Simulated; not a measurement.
# CaGeS3 (model cell, started as cubic perovskite with Ge in the octahedra), mode at q = (-0.5, -0.5, -0.5) of 166.9i cm⁻¹, pattern of space group no. 167: energy from the parent against largest atomic shift, fitted and tested on a withheld row

System: CaGeS3 (model cell, started as cubic perovskite with Ge in the octahedra), mode at q = (-0.5, -0.5, -0.5) of 166.9i cm⁻¹, pattern of space group no. 167, 2 Ca, 2 Ge and 6 S in the cell. Cell as run: a = 6.648, b = 6.648, c = 6.648 Å, angles 90.0, 60.0, 60.0°, 10 atoms. From the study “CaGeS3 (model cell, started as cubic perovskite with Ge in the octahedra): a soft mode frozen in”.

Method: DFT PBEsol, scalar-relativistic, plane waves, PAW; PAW set soft_1. Settings shared by all rows: cutoff 420 eV, Methfessel-Paxton occupations, smearing width 0.2 eV. Each path keeps the symmetry of its pattern, so a lower phase may lie along a pattern not tried. The starting cell was built on a prototype and not taken from a measurement, so the phase need not exist.

Results; the value marked ? is withheld:

```csv
largest atomic shift (Å),energy from the parent (meV/atom)
0,0.0
0.04,-1.3
0.08,-5.4
0.14,-16.3
0.22,-39.2
0.32,-76.8
0.45,?
0.6,-156.0
```

Q: Choose a law, fit it, and give the withheld energy from the parent (largest atomic shift = 0.45 Å).

**Law.** Measured from the parent, where it is zero, the energy is expanded in even powers of the amplitude, as for a mode whose two signs are alike. In symbols, E = c2 u² + c4 u⁴ + c6 u⁶, with energy from the parent in meV/atom.

**Fit.** Least squares on 6 rows gives c2 = -857.162, c4 = 991.864 and c6 = 515.112.

```csv
largest atomic shift (Å),computed,fit,computed − fit
0.04,-1.3,-1.37,0.07
0.08,-5.4,-5.45,0.05
0.14,-16.3,-16.42,0.12
0.22,-39.2,-39.10,-0.10
0.32,-76.8,-76.82,0.02
0.6,-156.0,-156.00,0.00
```

The quadratic term is negative, so the parent is unstable along this mode; the fit's minimum lies at u = 0.584 Å, 157 meV/atom down.

**Prediction.** At largest atomic shift = 0.45 Å the law predicts -128.63 meV/atom. The computed value is -127.6 meV/atom, 1.03 above the prediction (0.8 % of it). The row lies between fitted rows, so this is an interpolation. The miss is 15 times the rms residual of the fit, 0.07.

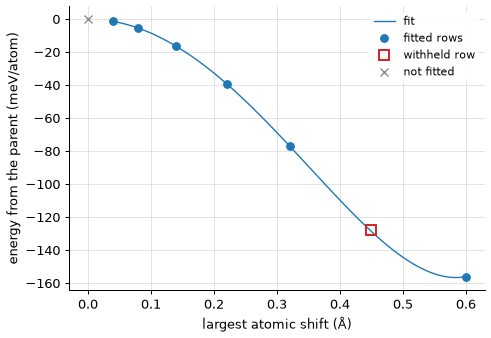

The rows, the fitted law and the withheld row.

Wall times in the study that this comes from, which may hold more runs than are used here (PBEsol, CaGeS3, cutoff 420 eV), all on 4 threads of Arm Neoverse V1, shared host:

| run | atoms | charge | k-mesh | q-mesh | runs | wall time |
| --- | --- | --- | --- | --- | --- | --- |
| SCF | 5 | 0 | 4×4×4 | – | 1 | 1.2 s |
| cell relaxation | 5 | 0 | 8×8×8 | – | 2 | 6.3 to 8.4 s each |
| SCF | 5 | 0 | 8×8×8 | – | 1 | 3.1 s |
| DFPT phonons | 5 | 0 | 8×8×8 | – | 1 | 47 s |
| DFPT phonons | 5 | 0 | 8×8×8 | 4×4×4 | 1 | 18 min |
| SCF | 20 | 0 | 6×6×6 | – | 24 | 37 to 92 s each |
| cell relaxation | 20 | 0 | 6×6×6 | – | 3 | 8.5 to 13 min each |
| SCF | 10 | 0 | 8×8×8 | – | 16 | 6.7 to 19 s each |
| cell relaxation | 10 | 0 | 8×8×8 | – | 2 | 30 s to 1.7 min each |
| SCF | 10 | +1 | 8×8×8 | – | 1 | 24 s |
| DFPT phonons | 10 | 0 | 8×8×8 | – | 1 | 16 min |

[Logs are printed without paths, hosts, clocks, repeated set-up lines and the standing remarks that a program may print on its own settings, such as how far it seeks lower states.]

[Hosts, paths, dates, database ids (printed as entryN), source tags and the programs' standing remarks are cut or masked in the printed files.]
